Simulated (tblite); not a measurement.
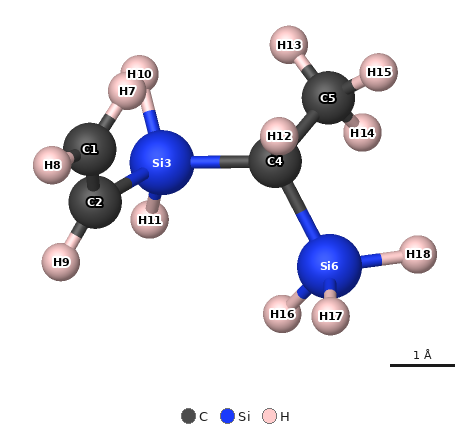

*The starting structure (ball-and-stick view, seen at a tilt; atoms are numbered from 1 in the order of the input).*

## Geometry relaxation, with input and output: C$_{4}$H$_{12}$Si$_{2}$ (part 1 of 3)

C$_{4}$H$_{12}$Si$_{2}$, computed with GFN2-xTB geometry optimisation, gas phase (tblite 0.8.0).

It belongs to a series of runs on one base structure; here: Si replaced by C.

## Input file
```
{"job": {"kind": "relax", "xc": "GFN2-xTB", "basis": "xTB"}, "charge": 0, "multiplicity": 1}
C      1.953900     0.862400     1.940200
C      1.805500     1.254200     0.652200
Si     1.153900    -0.037700    -0.487600
C     -0.611200    -0.393900    -0.028800
C     -1.038600    -1.789000    -0.498600
Si    -1.824200     0.790200    -0.801500
H      1.642300    -0.164600     2.137500
H      2.331100     1.532000     2.716000
H      2.082100     2.250400     0.330300
H      1.900000    -1.298800    -0.340300
H      1.273700     0.459300    -1.888200
H     -0.715500    -0.442400     1.088100
H     -0.179800    -2.479200    -0.550000
H     -1.579200    -1.698700    -1.455600
H     -1.782400    -2.165200     0.244600
H     -1.167600     1.362600    -1.976100
H     -2.215100     1.882400     0.122800
H     -3.037400     0.082300    -1.216900
```

The first line tells a small driver script what to run in tblite; the rest is the geometry in Å.

Launched with:
```bash
OMP_NUM_THREADS=1 python <driver script> task.json out
```

## The program's output
```
step      E/eV     max force
  0    -491.53200    2.060
  1    -491.66481    1.422
  2    -491.71626    0.561
  3    -491.74521    0.471
  4    -491.79634    0.422
  5    -491.81526    0.401
  6    -491.83084    0.301
  7    -491.84332    0.307
  8    -491.85974    0.413
  9    -491.87360    0.313
 10    -491.88400    0.230
 11    -491.89208    0.245
 12    -491.90011    0.252
 13    -491.90882    0.246
 14    -491.91681    0.213
 15    -491.92284    0.189
 16    -491.92766    0.182
 17    -491.93126    0.144
 18    -491.93345    0.131
 19    -491.93522    0.140
 20    -491.93773    0.164
 21    -491.94190    0.240
 22    -491.94785    0.249
 23    -491.95360    0.210
 24    -491.95741    0.117
 25    -491.95983    0.133
 26    -491.96230    0.151
 27    -491.96578    0.203
 28    -491.97022    0.191
 29    -491.97495    0.178
 30    -491.97910    0.179
 31    -491.98281    0.135
 32    -491.98672    0.151
 33    -491.98993    0.207
 34    -491.99247    0.192
 35    -491.99603    0.131
 36    -491.99966    0.111
 37    -492.00229    0.132
 38    -492.00620    0.138
 39    -492.00953    0.122
 40    -492.01215    0.139
 41    -492.01399    0.129
 42    -492.01516    0.115
 43    -492.01699    0.102
 44    -492.01854    0.075
 45    -492.01989    0.057
 46    -492.02063    0.065
 47    -492.02146    0.077
 48    -492.02226    0.072
 49    -492.02325    0.057
 50    -492.02415    0.062
 51    -492.02486    0.063
 52    -492.02547    0.063
 53    -492.02626    0.069
 54    -492.02738    0.084
 55    -492.02876    0.099
 56    -492.03008    0.079
 57    -492.03125    0.075
 58    -492.03249    0.085
 59    -492.03396    0.081
 60    -492.03544    0.084
 61    -492.03666    0.083
 62    -492.03778    0.083
 63    -492.03908    0.109
 64    -492.04070    0.102
 65    -492.04285    0.098
 66    -492.04441    0.100
 67    -492.04582    0.097
 68    -492.04731    0.086
 69    -492.04893    0.120
 70    -492.05014    0.080
 71    -492.05138    0.094
 72    -492.05240    0.059
 73    -492.05358    0.066
 74    -492.05416    0.084
 75    -492.05563    0.086
 76    -492.05658    0.067
 77    -492.05739    0.063
 78    -492.05797    0.065
 79    -492.05863    0.067
 80    -492.05936    0.062
 81    -492.06009    0.064
 82    -492.06069    0.057
 83    -492.06121    0.057
 84    -492.06175    0.054
 85    -492.06225    0.037
 86    -492.06261    0.030
 87    -492.06279    0.028
 88    -492.06290    0.037
 89    -492.06300    0.026
 90    -492.06317    0.018
 91    -492.06327    0.023
 92    -492.06337    0.024
 93    -492.06344    0.024
 94    -492.06352    0.022
 95    -492.06363    0.024
 96    -492.06378    0.033
 97    -492.06394    0.032
 98    -492.06406    0.023
 99    -492.06416    0.021
100    -492.06428    0.026
101    -492.06447    0.031
102    -492.06475    0.037
103    -492.06507    0.035
104    -492.06536    0.041
105    -492.06564    0.040
106    -492.06599    0.048
107    -492.06640    0.057
108    -492.06678    0.039
109    -492.06701    0.021
110    -492.06711    0.023
111    -492.06718    0.026
112    -492.06728    0.024
113    -492.06743    0.024
114    -492.06755    0.022
115    -492.06766    0.019
116    -492.06775    0.022
117    -492.06783    0.022
118    -492.06793    0.023
119    -492.06806    0.034
120    -492.06821    0.038
121    -492.06835    0.030
122    -492.06848    0.023
123    -492.06862    0.024
124    -492.06878    0.033
125    -492.06894    0.040
126    -492.06911    0.033
127    -492.06929    0.029
128    -492.06954    0.034
129    -492.06991    0.051
130    -492.07036    0.072
131    -492.07067    0.062
132    -492.07109    0.044
133    -492.07131    0.043
134    -492.07156    0.038
135    -492.07182    0.043
136    -492.07247    0.055
137    -492.07290    0.047
138    -492.07335    0.046
139    -492.07360    0.031
140    -492.07383    0.036
141    -492.07407    0.046
142    -492.07436    0.048
143    -492.07465    0.039
144    -492.07488    0.031
145    -492.07509    0.031
146    -492.07524    0.029
147    -492.07537    0.029
148    -492.07547    0.027
149    -492.07559    0.035
150    -492.07574    0.027
151    -492.07594    0.029
152    -492.07616    0.029
153    -492.07634    0.029
154    -492.07649    0.035
155    -492.07659    0.032
156    -492.07669    0.027
157    -492.07677    0.018
158    -492.07684    0.021
159    -492.07692    0.030
160    -492.07702    0.022
161    -492.07709    0.018
162    -492.07714    0.016
163    -492.07717    0.015
164    -492.07720    0.014
165    -492.07725    0.015
166    -492.07730    0.015
167    -492.07735    0.013
168    -492.07738    0.010
```

## Trajectory as extended XYZ (Å, eV, eV/Å), 27 of the 169 frames kept, from step=0 to step=168
```
18
Properties=species:S:1:pos:R:3:forces:R:3 step=0 energy=-491.53200
C     1.9539    0.8624    1.9402   -0.2010   0.6570  -1.4870
C     1.8055    1.2542    0.6522    0.5380  -0.0400   1.9880
Si    1.1539   -0.0377   -0.4876    0.6360  -0.0800  -1.2940
C    -0.6112   -0.3939   -0.0288   -0.6430  -0.9620   1.1790
C    -1.0386   -1.7890   -0.4986   -0.6280  -0.3610   0.3550
Si   -1.8242    0.7902   -0.8015   -0.6060   1.1920   0.1160
H     1.6423   -0.1646    2.1375    0.3530   0.5600   0.5510
H     2.3311    1.5320    2.7160   -0.2060  -0.5490  -0.1800
H     2.0821    2.2504    0.3303   -0.0220  -0.1070   0.1260
H     1.9000   -1.2988   -0.3403    0.1040   0.0550  -0.0360
H     1.2737    0.4593   -1.8882    0.0140  -0.2260   0.2900
H    -0.7155   -0.4424    1.0881    0.2260   0.4390  -0.7570
H    -0.1798   -2.4792   -0.5500   -0.6380   0.1540  -0.1490
H    -1.5792   -1.6987   -1.4556    0.6310  -0.5420   0.2390
H    -1.7824   -2.1652    0.2446    0.5480  -0.0780  -0.6620
H    -1.1676    1.3626   -1.9761   -0.1420   0.0530  -0.1190
H    -2.2151    1.8824    0.1228    0.1030  -0.2230  -0.1820
H    -3.0374    0.0823   -1.2169   -0.0680   0.0590   0.0220
18
Properties=species:S:1:pos:R:3:forces:R:3 step=6 energy=-491.83084
C     1.9506    0.8880    1.9269    0.0960  -0.0850   0.2420
C     1.8280    1.2416    0.6589   -0.0200   0.0090   0.1650
Si    1.1632   -0.0456   -0.5383    0.0390   0.0210  -0.0630
C    -0.6423   -0.4098   -0.0325   -0.0170  -0.1310  -0.0210
C    -1.0699   -1.8130   -0.4782    0.0250  -0.1710  -0.0930
Si   -1.8530    0.8496   -0.7918   -0.0160   0.0390   0.0210
H     1.6925   -0.1096    2.2409   -0.0220  -0.1160   0.0140
H     2.3194    1.5012    2.7320    0.0360   0.2900  -0.0740
H     2.0879    2.2488    0.3585    0.0020  -0.0890  -0.0420
H     1.9316   -1.2898   -0.3571    0.0330   0.0500  -0.0730
H     1.2858    0.4423   -1.9163    0.0190  -0.0660  -0.0120
H    -0.6858   -0.3751    1.0642   -0.0060   0.0440  -0.1720
H    -0.2361   -2.5033   -0.5592    0.1780  -0.0840   0.2230
H    -1.5110   -1.7869   -1.4708   -0.1120   0.0010  -0.0420
H    -1.7939   -2.2433    0.2132   -0.0420   0.0630  -0.0940
H    -1.2061    1.3837   -1.9962   -0.1440   0.1040   0.0050
H    -2.2189    1.9140    0.1432    0.0420   0.0100  -0.0230
H    -3.0509    0.1137   -1.2091   -0.0890   0.1120   0.0390
18
Properties=species:S:1:pos:R:3:forces:R:3 step=13 energy=-491.90882
C     1.9735    0.8911    1.9815   -0.0360   0.0160  -0.0730
C     1.8209    1.1966    0.7037    0.0350   0.0780  -0.0490
Si    1.1724   -0.0432   -0.5513   -0.0720  -0.1960  -0.0710
C    -0.6491   -0.4347   -0.1010    0.0220   0.1360   0.1970
C    -1.0618   -1.8569   -0.4972   -0.0610   0.0650  -0.0040
Si   -1.8703    0.8635   -0.7927   -0.0130  -0.0270  -0.1050
H     1.7327   -0.0956    2.3341   -0.0020  -0.0850   0.1560
H     2.3314    1.5911    2.7176    0.0460   0.0320   0.0650
H     2.0860    2.1914    0.3794   -0.0120   0.1020  -0.0570
H     1.9727   -1.2676   -0.4067    0.0230  -0.0680  -0.0020
H     1.3054    0.4131   -1.9386    0.0210   0.0820   0.0230
H    -0.6856   -0.3578    0.9942   -0.0410  -0.1090  -0.0640
H    -0.2230   -2.5445   -0.4715    0.1060  -0.0580   0.0040
H    -1.4808   -1.8678   -1.4963    0.0890  -0.0520  -0.2230
H    -1.8271   -2.2576    0.1623   -0.0860   0.0960   0.1270
H    -1.3034    1.4583   -2.0063   -0.0200   0.0340  -0.0290
H    -2.1885    1.9342    0.1529    0.0740  -0.0330   0.0640
H    -3.1141    0.1927   -1.1757   -0.0720  -0.0120   0.0420
18
Properties=species:S:1:pos:R:3:forces:R:3 step=19 energy=-491.93522
C     1.9765    0.8975    1.9934    0.0190   0.0370  -0.0400
C     1.8198    1.1806    0.7085   -0.0060  -0.0180  -0.0070
Si    1.1760   -0.0670   -0.5545   -0.0020   0.0110   0.0350
C    -0.6560   -0.4371   -0.1198    0.0560   0.0470   0.0050
C    -1.0621   -1.8637   -0.5124    0.0140   0.0480   0.0150
Si   -1.8843    0.8634   -0.8111    0.0370  -0.0280   0.0280
H     1.7544   -0.0792    2.3979   -0.0040   0.0440  -0.0560
H     2.3408    1.6210    2.7078    0.0020   0.0040   0.0150
H     2.0737    2.1796    0.3722   -0.0320  -0.0530  -0.0010
H     1.9930   -1.2885   -0.4289   -0.0660   0.0040   0.0010
H     1.3186    0.4286   -1.9310    0.0050   0.0280   0.0550
H    -0.7062   -0.3887    0.9756   -0.0120   0.0370  -0.0570
H    -0.2212   -2.5502   -0.4256   -0.0400  -0.0380   0.0370
H    -1.4246   -1.9128   -1.5373    0.0410   0.0030   0.0080
H    -1.8521   -2.2145    0.1501   -0.0650  -0.0450  -0.1160
H    -1.3506    1.4979   -2.0225   -0.0210  -0.0690  -0.0010
H    -2.1427    1.9177    0.1711    0.0370  -0.0040   0.0560
H    -3.1618    0.2213   -1.1449    0.0380  -0.0070   0.0230
18
Properties=species:S:1:pos:R:3:forces:R:3 step=26 energy=-491.96230
C     1.9927    0.9266    1.9987   -0.0220  -0.0130   0.0130
C     1.8194    1.1695    0.7084   -0.0220   0.0190   0.0300
Si    1.1795   -0.0896   -0.5428    0.0030   0.1360   0.0650
C    -0.6537   -0.4416   -0.1379   -0.0570  -0.1120  -0.0260
C    -1.0611   -1.8649   -0.5345   -0.0050  -0.0640  -0.0340
Si   -1.8797    0.8636   -0.8004   -0.0120  -0.0300   0.0380
H     1.7728   -0.0427    2.4224    0.0470   0.0310  -0.0240
H     2.3550    1.6653    2.7024   -0.0380  -0.0270  -0.0880
H     2.0397    2.1625    0.3358    0.0490   0.0030   0.0370
H     1.9569   -1.3318   -0.4453    0.0190  -0.0240   0.0110
H     1.3421    0.4847   -1.8811    0.0100  -0.0310  -0.0850
H    -0.7318   -0.3838    0.9510    0.0470  -0.0580   0.1150
H    -0.2625   -2.5798   -0.3306   -0.0560   0.0270   0.0370
H    -1.3012   -1.9391   -1.5935    0.0620   0.0610  -0.0190
H    -1.9409   -2.1811    0.0251   -0.0240   0.0200  -0.0400
H    -1.4148    1.4690   -2.0482    0.0390   0.0150  -0.0230
H    -2.0468    1.8833    0.2375   -0.0070   0.0620  -0.0480
H    -3.1743    0.2363   -1.0786   -0.0330  -0.0150   0.0420
18
Properties=species:S:1:pos:R:3:forces:R:3 step=32 energy=-491.98672
C     1.9914    0.9488    1.9958    0.0680  -0.0180   0.0240
C     1.8059    1.1806    0.7081    0.0590   0.0090  -0.0430
Si    1.1679   -0.0772   -0.5351   -0.0360  -0.1130  -0.0930
C    -0.6609   -0.4685   -0.1243   -0.0250   0.0640   0.0210
C    -1.0718   -1.8763   -0.5622    0.0510   0.0900   0.0210
Si   -1.8791    0.8499   -0.7757   -0.0240   0.0460   0.0370
H     1.8128   -0.0171    2.4334   -0.0850  -0.0920   0.0430
H     2.3532    1.7052    2.6715    0.0410   0.0650   0.0960
H     2.0497    2.1668    0.3404   -0.0530   0.1040  -0.0610
H     1.9197   -1.3389   -0.4482    0.0590   0.0280   0.0260
H     1.3635    0.4938   -1.8765   -0.0590  -0.0590   0.0060
H    -0.7201   -0.4379    0.9704   -0.0460  -0.0360  -0.0030
H    -0.3389   -2.6097   -0.2346    0.0410  -0.0780  -0.0250
H    -1.1505   -1.9293   -1.6451    0.0060  -0.0620  -0.0230
H    -2.0330   -2.1582   -0.1311    0.0010   0.0690  -0.0720
H    -1.4453    1.4327   -2.0540   -0.0050  -0.0700   0.0840
H    -1.9746    1.9010    0.2435   -0.0210   0.0240  -0.0740
H    -3.1986    0.2408   -0.9879    0.0280   0.0300   0.0390
18
Properties=species:S:1:pos:R:3:forces:R:3 step=39 energy=-492.00953
C     2.0094    0.9657    1.9910   -0.0230   0.0030  -0.0330
C     1.8228    1.1924    0.7000   -0.1200   0.0190   0.0130
Si    1.1599   -0.0802   -0.5255    0.0640  -0.0730   0.0130
C    -0.6667   -0.4795   -0.1019    0.1120  -0.0180   0.0160
C    -1.0633   -1.8724   -0.5948   -0.0410  -0.0160  -0.0510
Si   -1.8847    0.8463   -0.7278    0.0470   0.0030  -0.0190
H     1.8139    0.0004    2.4313    0.0280   0.0020  -0.0100
H     2.3625    1.7262    2.6720    0.0140  -0.0110   0.0070
H     2.0246    2.1894    0.3260    0.0350  -0.0330  -0.0140
H     1.9298   -1.3340   -0.4292    0.0110   0.0580   0.0260
H     1.3355    0.4585   -1.8856   -0.0680  -0.0480   0.0620
H    -0.7339   -0.4982    0.9930   -0.0210   0.0220  -0.0330
H    -0.4088   -2.6427   -0.1817   -0.0530   0.0760  -0.0360
H    -1.0122   -1.9363   -1.6813    0.0350   0.0260   0.0380
H    -2.0884   -2.1007   -0.2994    0.0530  -0.0520  -0.0010
H    -1.4575    1.3601   -2.0282    0.0040  -0.0010  -0.0810
H    -1.9387    1.9577    0.2185   -0.0080   0.0420   0.0600
H    -3.2129    0.2536   -0.8881   -0.0690   0.0010   0.0420
```

Timing: the GFN2-xTB geometry optimisation behind this (18 atoms in its input) needed 1.2 s (wall time) on one thread of Arm Neoverse V1, with a peak memory of 0.18 GiB. The host was shared, so the time is rough.
